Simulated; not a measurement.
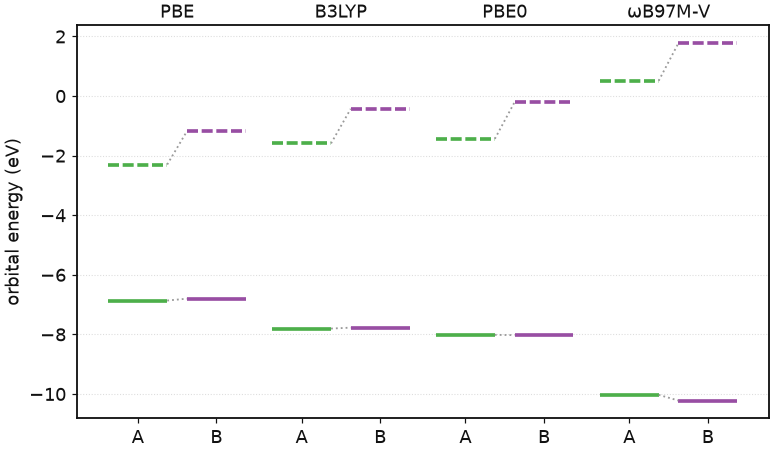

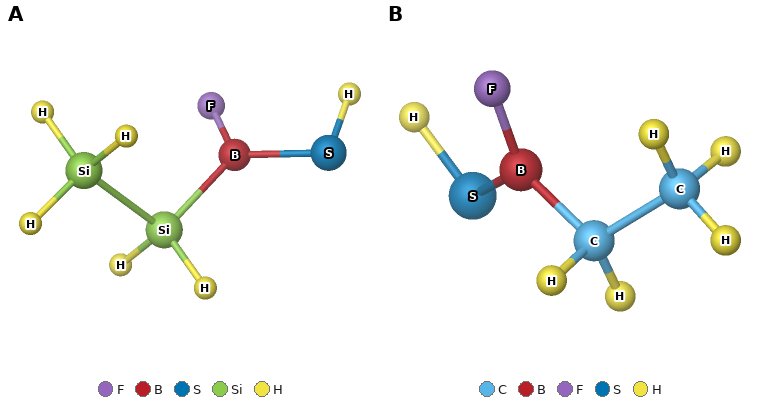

One change: A, BSi₂H₆SF (SMILES FB(S)[SiH2][SiH3]), becomes B, C₂H₆BFS (SMILES CCB(F)S). Si₂H₅ on B is replaced by C₂H₅. HOMO (solid) and LUMO (dashed) computed in def2-TZVPP at PBE0-D4/def2-TZVP geometries, both minima by their frequencies, gas phase. Empty levels above zero depend strongly on the basis.

### What does the change do to HOMO and LUMO?

PBE: the HOMO rises by 0.06 eV, the LUMO rises by 1.12 eV, and the separation goes from 4.57 to 5.62 eV. B3LYP: the HOMO rises by 0.03 eV, the LUMO rises by 1.16 eV, and the separation goes from 6.21 to 7.34 eV. PBE0: the HOMO hardly moves, the LUMO rises by 1.23 eV, and the separation goes from 6.58 to 7.82 eV. ωB97M-V: the HOMO falls by 0.19 eV, the LUMO rises by 1.26 eV, and the separation goes from 10.54 to 11.99 eV.

### Do the functionals agree on the effect?

Not on every direction; the HOMO shift lies between −0.19 and 0.06 eV and the LUMO shift between 1.12 and 1.26 eV, while the separations themselves differ by up to 6.4 eV between functionals.

Caveats: one conformer of each flexible molecule.
